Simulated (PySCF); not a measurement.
# BF$_{2}$ (charge +1): geometry relaxation

System: BF$_{2}$, charge +1.
Method: PBE0/def2-TZVP, RKS (PySCF 2.14.0).

The atoms were displaced at random from an optimised geometry. The geometry is that of the parent species in another charge or spin state. Figures and captions count atoms from 1; the log counts them from 0 in places.

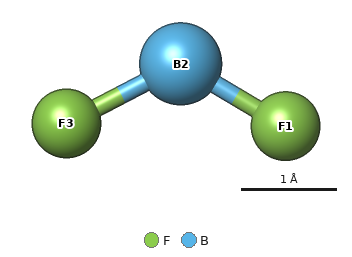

*The starting structure (ball-and-stick view, seen on its broad side; atoms are numbered from 1 in the order of the input).*

## Results in brief

| quantity | value |
| --- | --- |
| outcome | converged |
| total energy | −224.126406 hartree |
| basis functions | 93 |
| HOMO | −22.69 eV |
| LUMO | −8.38 eV |
| zero-point energy | 0.009239 hartree |
| wavenumbers, lowest and highest | 459 and 2099 cm⁻¹ |
| hardware | 1 thread of Arm Neoverse V1, 24 GiB of memory available, shared host |
| wall time | 3.7 min |
| peak memory | 1.3 GiB |

Also noted for this run: dipole of an ion depends on the origin.

## Input file (job.py)
```python
import numpy
from pyscf import gto, dft, symm
from pyscf.hessian import thermo
from pyscf.geomopt.geometric_solver import kernel as optimise

mol = gto.M(
    atom='F 0.507947 -1.039543 0.162336; B 0.298638 0.226704 0.204680; F -0.818851 0.782306 -0.338988',
    verbose=3,
    charge=1,
    basis='def2-tzvp',
    max_memory=1860,
)

mf = dft.RKS(mol)
mf.xc = 'pbe0'
mf.conv_tol = 1e-10
mf.grids.level = 4
mf = mf.newton()
converged, mol_eq = optimise(mf, maxsteps=80)
print('converged:', converged)
print(mol_eq.tostring())

mf.reset(mol_eq)
mol = mol_eq
mf.kernel()
etot = mf.e_tot
print('E(%s) = %.9f' % ('PBE0', etot))
hess = mf.Hessian().kernel()
modes = thermo.harmonic_analysis(mol, hess)
print('frequencies (1/cm)', numpy.round(modes['freq_wavenumber'], 1))
symm.geom.TOLERANCE = 1e-3  # for the symmetry number
th = thermo.thermo(mf, modes['freq_au'], 298.15, 101325)
thermo.dump_thermo(mol, th)
```

Run as:
```bash
OMP_NUM_THREADS=1 python job.py
```

## The program's output
```
#|     Arguments passed to driver run_optimizer():      |#
customengine              <pyscf.geomopt.geometric_solver.PySCFEngine object>
maxiter                   80
----------------------------------------------------------
Custom engine selected.
Bonds will be generated from interatomic distances less than 1.20 times sum of covalent radii
9 internal coordinates being used (instead of 9 Cartesians)
Internal coordinate system (atoms numbered from 1):
Distance 1-2
Distance 2-3
Angle 1-2-3
Translation-X 1-3
Translation-Y 1-3
Translation-Z 1-3
Rotation-A 1-3
Rotation-B 1-3
Rotation-C 1-3
<class 'geometric.internal.Distance'> : 2
<class 'geometric.internal.Angle'> : 1
<class 'geometric.internal.TranslationX'> : 1
<class 'geometric.internal.TranslationY'> : 1
<class 'geometric.internal.TranslationZ'> : 1
<class 'geometric.internal.RotationA'> : 1
<class 'geometric.internal.RotationB'> : 1
<class 'geometric.internal.RotationC'> : 1
> ===== Optimization Info: ====
> Job type: Energy minimization
> Maximum number of optimization cycles: 80
> Initial / maximum trust radius (Angstrom): 0.100 / 0.300
> Convergence Criteria:
> Will converge when all 5 criteria are reached:
>  |Delta-E| < 1.00e-06
>  RMS-Grad  < 3.00e-04
>  Max-Grad  < 4.50e-04
>  RMS-Disp  < 1.20e-03
>  Max-Disp  < 1.80e-03
> === End Optimization Info ===

Geometry optimization cycle 1
Cartesian coordinates (Angstrom)
 Atom        New coordinates             dX        dY        dZ
   F   0.507947  -1.039543   0.162336    0.000000  0.000000  0.000000
   B   0.298638   0.226704   0.204680    0.000000  0.000000  0.000000
   F  -0.818851   0.782306  -0.338988    0.000000  0.000000  0.000000

WARN: Mole.unit (angstrom) is changed to Bohr

converged SCF energy = -224.056867570712
--------------- SecondOrderRKS_Scanner gradients ---------------
         x                y                z
0 F    -0.0296752909    -0.0579447619    -0.0234650337
1 B     0.1273683080     0.0538490261     0.0765019217
2 F    -0.0977227015     0.0040961855    -0.0530420874
----------------------------------------------
cycle 1: E = -224.056867571  dE = -224.057  norm(grad) = 0.205289
Step    0 : Gradient = 1.185e-01/1.580e-01 (rms/max) Energy = -224.0568675707
Hessian Eigenvalues: 5.00000e-02 5.00000e-02 5.00000e-02 ... 2.50000e-01 5.26921e-01 7.18011e-01

Geometry optimization cycle 2
Cartesian coordinates (Angstrom)
 Atom        New coordinates             dX        dY        dZ
   F   0.571515  -1.030384   0.198416    0.063568  0.009159  0.036080
   B   0.199054   0.161739   0.141997   -0.099584 -0.064965 -0.062683
   F  -0.782541   0.838107  -0.312333    0.036310  0.055801  0.026655
converged SCF energy = -224.098835679792
--------------- SecondOrderRKS_Scanner gradients ---------------
         x                y                z
0 F    -0.0181804824    -0.0304376648    -0.0137603080
1 B     0.0684786702     0.0294208262     0.0411925031
2 F    -0.0503149547     0.0010029908    -0.0274577496
----------------------------------------------
cycle 2: E = -224.09883568  dE = -0.0419681  norm(grad) = 0.109474
Step    1 : Displace = 9.770e-02/1.345e-01 (rms/max) Trust = 1.000e-01 (=) Grad = 6.320e-02/8.516e-02 (rms/max) E (change) = -224.0988356798 (-4.197e-02) Quality = 1.282
Hessian Eigenvalues: 5.00000e-02 5.00000e-02 5.00000e-02 ... 1.48857e-01 4.91872e-01 7.10299e-01

Geometry optimization cycle 3
Cartesian coordinates (Angstrom)
 Atom        New coordinates             dX        dY        dZ
   F   0.652987  -0.981678   0.250052    0.081472  0.048706  0.051636
   B   0.042483   0.048146   0.042551   -0.156570 -0.113593 -0.099446
   F  -0.707065   0.904078  -0.262709    0.075476  0.065971  0.049624
converged SCF energy = -224.120787777047
--------------- SecondOrderRKS_Scanner gradients ---------------
         x                y                z
0 F    -0.0165515981     0.0133825648    -0.0074142089
1 B    -0.0297015806     0.0512777509    -0.0099496920
2 F     0.0462578741    -0.0646305453     0.0173687225
----------------------------------------------
cycle 3: E = -224.120787777  dE = -0.0219521  norm(grad) = 0.10362
Step    2 : Displace = 1.544e-01/2.181e-01 (rms/max) Trust = 1.414e-01 (+) Grad = 5.983e-02/8.135e-02 (rms/max) E (change) = -224.1207877770 (-2.195e-02) Quality = 0.918
Updating Hessian using 2 steps from history
Hessian Eigenvalues: 5.00000e-02 5.00000e-02 5.00000e-02 ... 1.09549e-01 6.77360e-01 7.93603e-01

Geometry optimization cycle 4
Cartesian coordinates (Angstrom)
 Atom        New coordinates             dX        dY        dZ
   F   0.693349  -0.983734   0.271788    0.040361 -0.002057  0.021736
   B   0.012003  -0.000248   0.019886   -0.030480 -0.048395 -0.022664
   F  -0.716932   0.953781  -0.261748   -0.009867  0.049703  0.000961
converged SCF energy = -224.126214008951
--------------- SecondOrderRKS_Scanner gradients ---------------
         x                y                z
0 F    -0.0041062821     0.0027908977    -0.0018832015
1 B     0.0106525392    -0.0084918740     0.0047898031
2 F    -0.0065590274     0.0056884807    -0.0029238531
----------------------------------------------
cycle 4: E = -224.126214009  dE = -0.00542623  norm(grad) = 0.0179069
Step    3 : Displace = 5.292e-02/6.137e-02 (rms/max) Trust = 2.000e-01 (+) Grad = 1.034e-02/1.444e-02 (rms/max) E (change) = -224.1262140090 (-5.426e-03) Quality = 0.932
Hessian Eigenvalues: 4.99997e-02 5.00000e-02 5.00000e-02 ... 9.74126e-02 7.07636e-01 8.66982e-01

Geometry optimization cycle 5
Cartesian coordinates (Angstrom)
 Atom        New coordinates             dX        dY        dZ
   F   0.700249  -0.978799   0.275321    0.006900  0.004935  0.003533
   B  -0.002020  -0.009082   0.011216   -0.014023 -0.008833 -0.008670
   F  -0.709426   0.958030  -0.256009    0.007506  0.004249  0.005739
converged SCF energy = -224.12640274111
--------------- SecondOrderRKS_Scanner gradients ---------------
         x                y                z
0 F    -0.0003917400     0.0002092798    -0.0001561261
1 B     0.0014649835    -0.0013956331     0.0006278336
2 F    -0.0010749764     0.0011849128    -0.0004738018
----------------------------------------------
cycle 5: E = -224.126402741  dE = -0.000188732  norm(grad) = 0.00273749
Step    4 : Displace = 1.341e-02/1.895e-02 (rms/max) Trust = 2.828e-01 (+) Grad = 1.580e-03/2.119e-03 (rms/max) E (change) = -224.1264027411 (-1.887e-04) Quality = 1.124
Hessian Eigenvalues: 4.99532e-02 5.00000e-02 5.00000e-02 ... 9.22465e-02 6.86827e-01 8.27012e-01

Geometry optimization cycle 6
Cartesian coordinates (Angstrom)
 Atom        New coordinates             dX        dY        dZ
   F   0.701383  -0.977953   0.274738    0.001134  0.000846 -0.000582
   B  -0.003708  -0.009943   0.010204   -0.001688 -0.000861 -0.001012
   F  -0.708815   0.958088  -0.254336    0.000611  0.000057  0.001674
converged SCF energy = -224.126405997129
--------------- SecondOrderRKS_Scanner gradients ---------------
         x                y                z
0 F    -0.0000108181    -0.0000077436     0.0000256054
1 B     0.0000202364    -0.0000277191     0.0000075793
2 F    -0.0000094210     0.0000354659    -0.0000331842
----------------------------------------------
cycle 6: E = -224.126405997  dE = -3.25602e-06  norm(grad) = 6.71991e-05
Step    5 : Displace = 1.578e-03/2.181e-03 (rms/max) Trust = 3.000e-01 (+) Grad = 3.880e-05/4.947e-05 (rms/max) E (change) = -224.1264059971 (-3.256e-06) Quality = 0.981
Hessian Eigenvalues: 4.75873e-02 4.99999e-02 5.00000e-02 ... 9.56175e-02 6.87651e-01 8.16067e-01

Geometry optimization cycle 7
Cartesian coordinates (Angstrom)
 Atom        New coordinates             dX        dY        dZ
   F   0.701901  -0.977813   0.273804    0.000518  0.000140 -0.000935
   B  -0.003718  -0.009928   0.010199   -0.000010  0.000015 -0.000005
   F  -0.709322   0.957933  -0.253394   -0.000507 -0.000155  0.000942
converged SCF energy = -224.126406017412
--------------- SecondOrderRKS_Scanner gradients ---------------
         x                y                z
0 F    -0.0000088343    -0.0000108106     0.0000265281
1 B    -0.0000222338     0.0000307378    -0.0000086361
2 F     0.0000310688    -0.0000199265    -0.0000178931
----------------------------------------------
cycle 7: E = -224.126406017  dE = -2.0283e-08  norm(grad) = 6.39913e-05
```

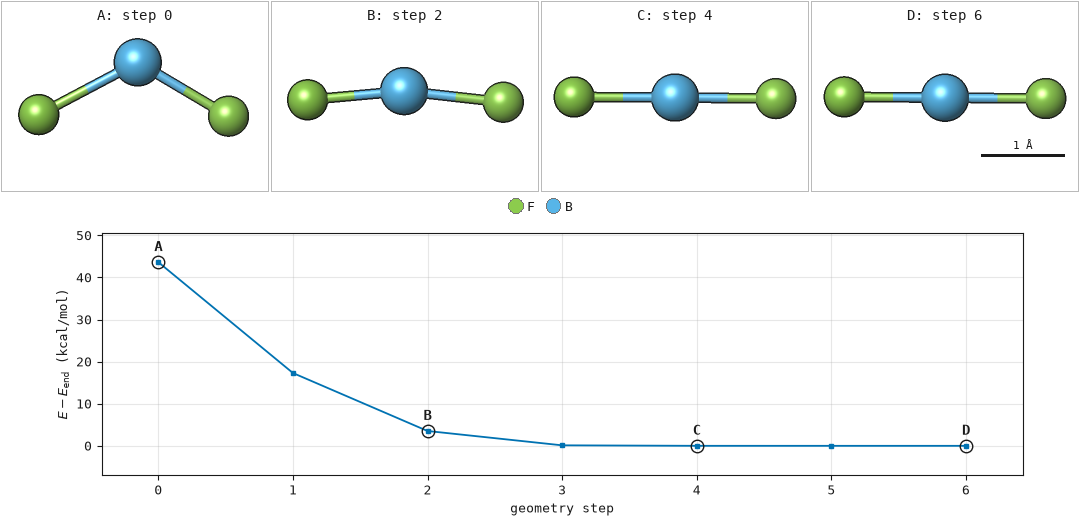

*Frames of the relaxation (ball-and-stick view, seen on its broad side) above the curves, on which the letters mark them (steps are counted from 0).*

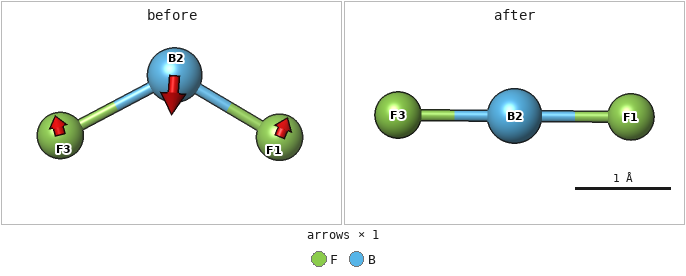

*Before (left) and after (right) the relaxation, at one scale (ball-and-stick view, seen on its broad side). The red arrows give the displacements, at true length.*

The energy falls by 43.6 kcal/mol in 6 geometry steps. Largest force component: 6.5 eV/Å at the start, 0.0016 eV/Å at the end. The atom that moves furthest after the best rigid fit is B2 (0.43 Å). Largest moves by element: B 0.43 Å, F 0.23 Å. Distances before and after: B2–F3 1.361 → 1.226 Å, F1–B2 1.284 → 1.226 Å. Among the angles that change: F1–B2–F3 121.5° → 180.0°. (Atoms are counted from 1 in the order of the input.)

```
Step    6 : Displace = 2.320e-05/3.268e-05 (rms/max) Trust = 3.000e-01 (=) Grad = 3.695e-05/4.102e-05 (rms/max) E (change) = -224.1264060174 (-2.028e-08) Quality = 0.347
Hessian Eigenvalues: 4.75873e-02 4.99999e-02 5.00000e-02 ... 9.56175e-02 6.87651e-01 8.16067e-01
Converged! =D

converged: True
F           0.70190094       -0.97781281        0.27380350
B          -0.00371785       -0.00992808        0.01019945
F          -0.70932214        0.95793297       -0.25339398
converged SCF energy = -224.126406017413
E(PBE0) = -224.126406017
frequencies (1/cm) [ 459.1  459.4 1037.5 2099.4]
temperature 298.1500 [K]
pressure 101325.00 [Pa]
Rotational constants [GHz] inf 8.84258 8.84258
Symmetry number 2
Zero-point energy (ZPE) 0.00924 [Eh]   24257.043 [J/mol]
                           tot       elec      trans        rot        vib
Entropy [J/mol/K]       221.054      0.000    157.234     57.050      6.769
Cv [J/mol/K]             33.451      0.000     12.472      8.314     12.665
Cp [J/mol/K]             41.765      0.000     20.786      8.314     12.665
Internal energy [J/mol]                      3718.434   2478.956  25686.211
Internal energy [Eh]   -224.11426  -224.12641
Enthalpy [J/mol]                             6197.391   2478.956  25686.211
Enthalpy [Eh]          -224.11332
Gibbs free energy [J/mol]                  -40681.965 -14530.606  23667.937
Gibbs free energy [Eh] -224.13842
```

## Trajectory as extended XYZ (Å, eV, eV/Å), 7 frames, from step=0 to step=6
```
3
Properties=species:S:1:pos:R:3:forces:R:3 step=0 energy=-6096.89796
F     0.5079   -1.0395    0.1623    1.5260   2.9796   1.2066
B     0.2986    0.2267    0.2047   -6.5495  -2.7690  -3.9339
F    -0.8189    0.7823   -0.3390    5.0251  -0.2106   2.7275
3
Properties=species:S:1:pos:R:3:forces:R:3 step=1 energy=-6098.03997
F     0.5715   -1.0304    0.1984    0.9349   1.5652   0.7076
B     0.1991    0.1617    0.1420   -3.5213  -1.5129  -2.1182
F    -0.7825    0.8381   -0.3123    2.5873  -0.0516   1.4119
3
Properties=species:S:1:pos:R:3:forces:R:3 step=2 energy=-6098.63732
F     0.6530   -0.9817    0.2501    0.8511  -0.6882   0.3813
B     0.0425    0.0481    0.0426    1.5273  -2.6368   0.5116
F    -0.7071    0.9041   -0.2627   -2.3787   3.3234  -0.8931
3
Properties=species:S:1:pos:R:3:forces:R:3 step=3 energy=-6098.78498
F     0.6933   -0.9837    0.2718    0.2112  -0.1435   0.0968
B     0.0120   -0.0002    0.0199   -0.5478   0.4367  -0.2463
F    -0.7169    0.9538   -0.2617    0.3373  -0.2925   0.1504
3
Properties=species:S:1:pos:R:3:forces:R:3 step=4 energy=-6098.79011
F     0.7002   -0.9788    0.2753    0.0201  -0.0108   0.0080
B    -0.0020   -0.0091    0.0112   -0.0753   0.0718  -0.0323
F    -0.7094    0.9580   -0.2560    0.0553  -0.0609   0.0244
3
Properties=species:S:1:pos:R:3:forces:R:3 step=5 energy=-6098.79020
F     0.7014   -0.9780    0.2747    0.0006   0.0004  -0.0013
B    -0.0037   -0.0099    0.0102   -0.0010   0.0014  -0.0004
F    -0.7088    0.9581   -0.2543    0.0005  -0.0018   0.0017
3
Properties=species:S:1:pos:R:3:forces:R:3 step=6 energy=-6098.79020
F     0.7019   -0.9778    0.2738    0.0005   0.0006  -0.0014
B    -0.0037   -0.0099    0.0102    0.0011  -0.0016   0.0004
F    -0.7093    0.9579   -0.2534   -0.0016   0.0010   0.0009
```

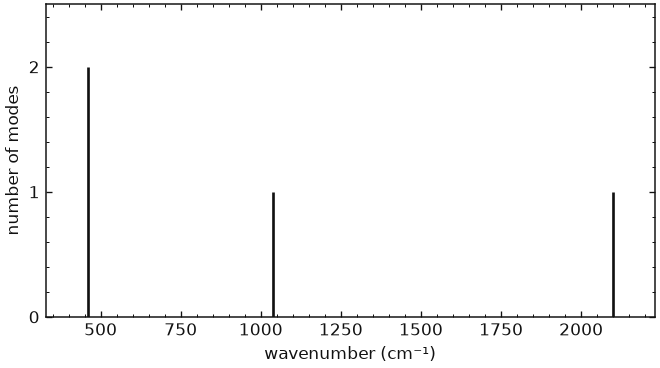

*Harmonic vibrational wavenumbers from the force constants; neighbouring modes closer than 7 cm⁻¹ are counted in one stick.*

4 modes from 459 to 2099 cm⁻¹, none imaginary.

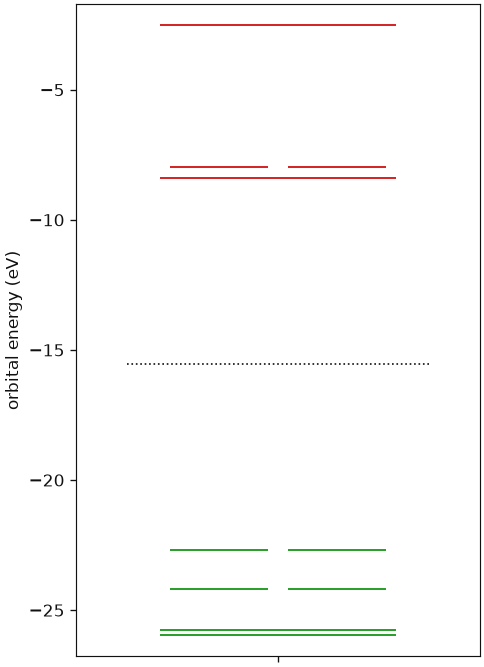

*Orbital energies near the frontier; the dotted line parts filled from empty levels, and levels within 0.02 eV of each other stand side by side.*

Highest filled −22.69 eV, lowest empty −8.38 eV, 14.31 eV apart.
